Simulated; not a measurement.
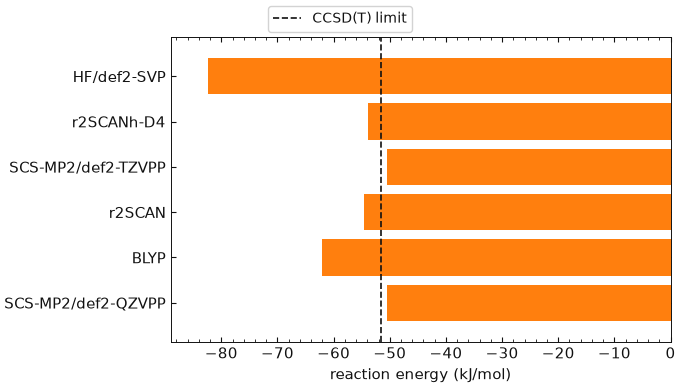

Electronic reaction energy of CH₆AsNSi (C[As]1N[SiH2]1) + H₂ ([H][H]) → SiAsNH₄ (N1[SiH2][AsH]1) + CH₄ (C) (SMILES in brackets) at several levels (functionals in def2-TZVPP unless a basis is named), isolated molecules at PBE0-D4 triple-zeta geometries, minima by their frequencies, no zero-point or thermal terms. The line is frozen-core CCSD(T) at the basis limit (MP2 extrapolated from triple and quadruple zeta, plus CCSD(T) less MP2 in a smaller set). No dispersion term is added to r2SCAN and BLYP. The distance of HF/def2-SVP, SCS-MP2/def2-TZVPP and SCS-MP2/def2-QZVPP to the limit includes basis error.

**What range do the values span, the line included?**

From −82.4 kJ/mol (HF/def2-SVP) to −50.5 kJ/mol (SCS-MP2/def2-QZVPP).

**Which level comes closest to the line (CCSD(T) limit), and which misses most?**

Closest SCS-MP2/def2-TZVPP (−50.5 kJ/mol) and SCS-MP2/def2-QZVPP (−50.5 kJ/mol), against −51.5 kJ/mol; farthest HF/def2-SVP (−82.4 kJ/mol).

Note: no scalar relativity up to krypton; outer-core shells are correlated without core-valence functions, which makes the correlated values less sure.
